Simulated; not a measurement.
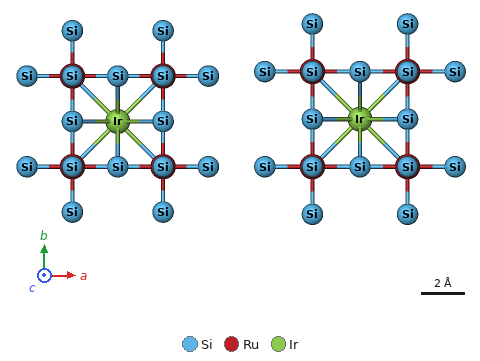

Two geometries of a crystal of Si$_{3}$IrRu (a generated structure, set up in Pm-3m) (coarse preliminary run), drawn at one scale. One is the start of a relaxation, the other its converged end. The picture is a ball-and-stick view of the cell of the calculation, seen along the c axis.

All numbers below come from DFT PBE, scalar-relativistic, plane waves, PAW. Set-up: plane-wave cutoff 420 eV; k-point mesh 4 × 4 × 4; occupations gaussian; smearing width 0.1 eV; no spin polarisation; cell and atoms relaxed; force threshold 0.04 eV/Å; at most 70 steps.

Which geometry has the lower energy?

Answer. The right one is the relaxed one. After 1 accepted move (2 points after the start) the energy has fallen by 160 meV per atom. All forces vanish by symmetry, so only the cell relaxes. The pressure goes from 23.22 to 0.39 GPa. The SCF was repeated once at an unchanged geometry on a basis and grid sized afresh for the cell, which shifted the energy by 0.9 meV per atom at most. No atom moves by more than 0.005 Å relative to the cell. The volume changes by +15.6 %, with a = b = c 4.285 → 4.496 Å (+4.9 %). Among the contacts that change: Ir–Si 3.030 → 3.179 Å, Ru–Si 2.142 → 2.248 Å. The space group stays Pm-3m (No. 221).

Run time: the PBE cell relaxation behind this (5 atoms in its input) took 5.7 s of wall time on one thread of Arm Neoverse V1, with a peak memory of 0.36 GiB. Launch command: `dft run input.yaml --threads 1 --pin off --max-ram 2560MiB --backend cpu --events-out ev --progress --plain --runs-dir out`. The host was shared, and the program was a development build.
